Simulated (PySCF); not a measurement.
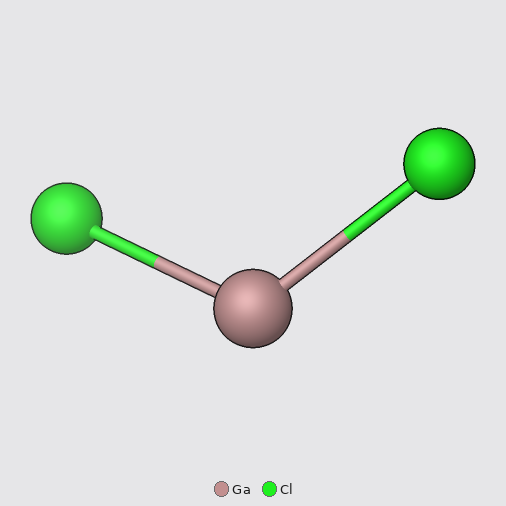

State: neutral, doublet. Computed geometry: PBE0/def2-TZVP optimisation.

> Which formula does it have?

GaCl₂, 3 atoms: 1 gallium and 2 chlorine.

> How many bonds of each kind are drawn?

2 Cl–Ga.

> Give the symmetry (Schoenflies symbol).

C2v.

More results for the same structure follow; atom numbers are the same in all pictures, views and colours differ.

**Vibrations**

Harmonic vibrations computed with UKS-based PBE0, Ga def2-TZVP, Cl def2-TZVP; non-relativistic; density fitting (PySCF 2.14.0) at a stationary point of the same level.

> How many vibrational modes are there, and where do they lie?

3 modes: 115, 373, 422 cm⁻¹.

**Charges**

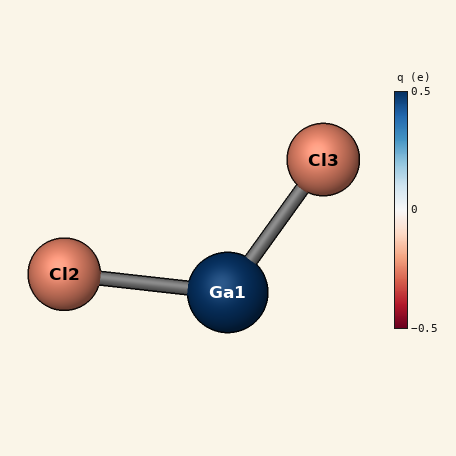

Atoms are coloured by their Mulliken charges. Method: UKS-based PBE0, Ga def2-TZVP, Cl def2-TZVP; non-relativistic; density fitting (PySCF 2.14.0).

List the Mulliken charges.

| atom | value (e) |
| --- | --- |
| Ga1 | 0.49 |
| Cl2 | −0.25 |
| Cl3 | −0.25 |

**Spin distribution**

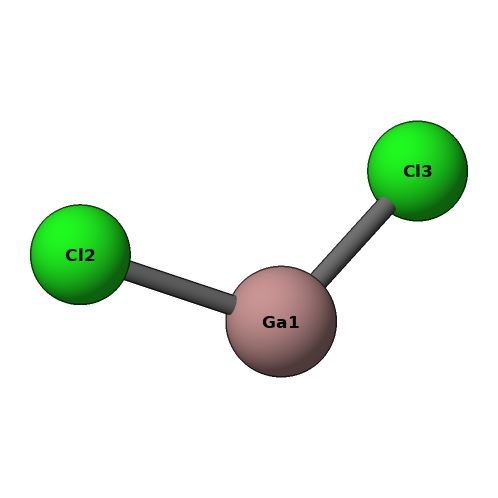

The questions are on Mulliken spin populations. Level of theory: UKS-based PBE0, Ga def2-TZVP, Cl def2-TZVP; non-relativistic; density fitting (PySCF 2.14.0).

List the Mulliken spin populations.

```json
{"atom": "Ga1", "value (e)": "0.72"}
{"atom": "Cl2", "value (e)": "0.14"}
{"atom": "Cl3", "value (e)": "0.14"}
```

**Dipole moment**

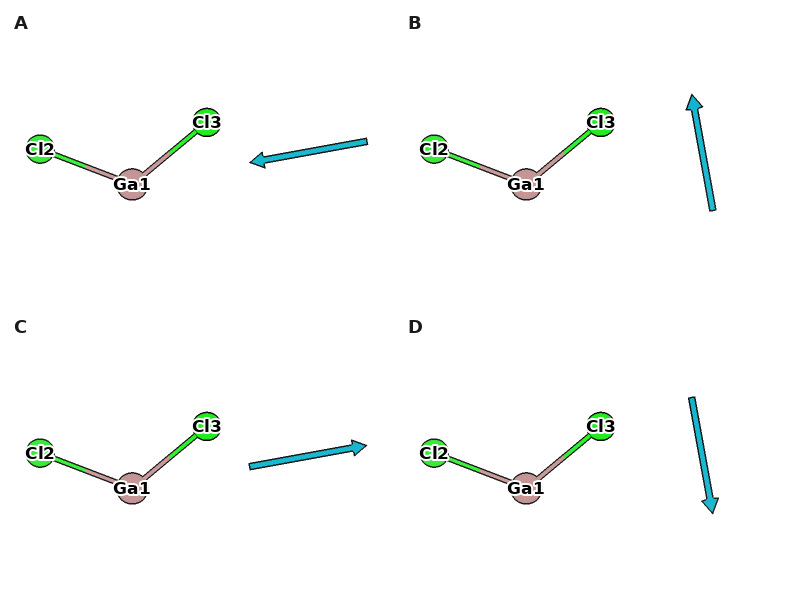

The same molecule four times, each with an arrow. Level of theory: UKS-based PBE0, Ga def2-TZVP, Cl def2-TZVP; non-relativistic; density fitting (PySCF 2.14.0).

> Which arrow points along the dipole moment, from the negative to the positive end?

D. The dipole moment is 1.75 D; it points from the side of Cl2, Cl3 to the side of Ga1 (the outermost atoms at the two ends).

Mulliken values depend strongly on the basis set.

The PySCF run behind this (3 atoms in its input) took 32 s of wall time on 4 threads of Arm Neoverse V2. The host was shared with other jobs.
